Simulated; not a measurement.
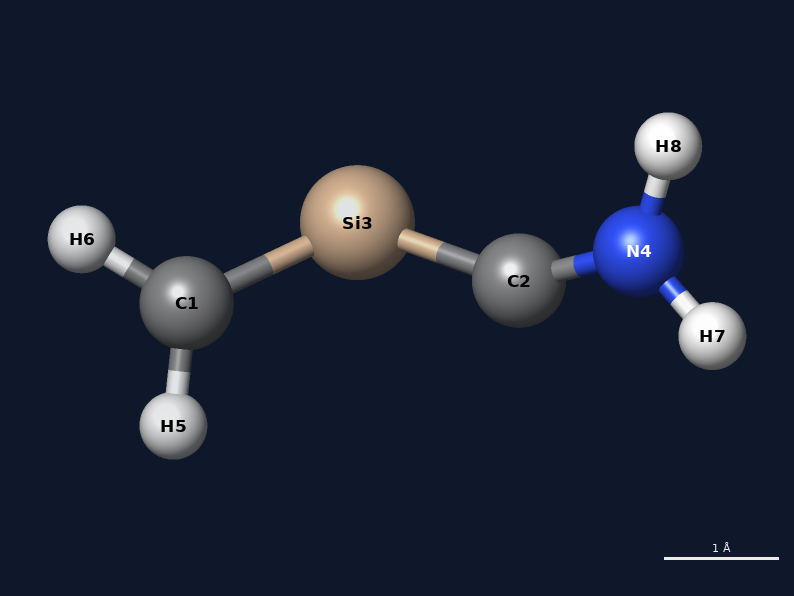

Atoms carry their numbers in the input. Charge +1, singlet. The geometry was computed by an optimisation with PBE0-D4/def2-TZVP. No frequency run is at hand to confirm it as a minimum.

Which atoms are bonded, and how long are the bonds?

```json
{"bond": "C1–Si3", "length (Å)": "1.742"}
{"bond": "C1–H5", "length (Å)": "1.089"}
{"bond": "C1–H6", "length (Å)": "1.088"}
{"bond": "C2–Si3", "length (Å)": "1.734"}
{"bond": "C2–N4", "length (Å)": "1.264"}
{"bond": "N4–H7", "length (Å)": "1.020"}
{"bond": "N4–H8", "length (Å)": "1.019"}
```

Cost: the PBE0-D4/def2-TZVP run behind this (8 atoms in its input) took 51 s on 2 threads of Intel Xeon Platinum 8259CL. The host was shared with other jobs. The program was a development build.
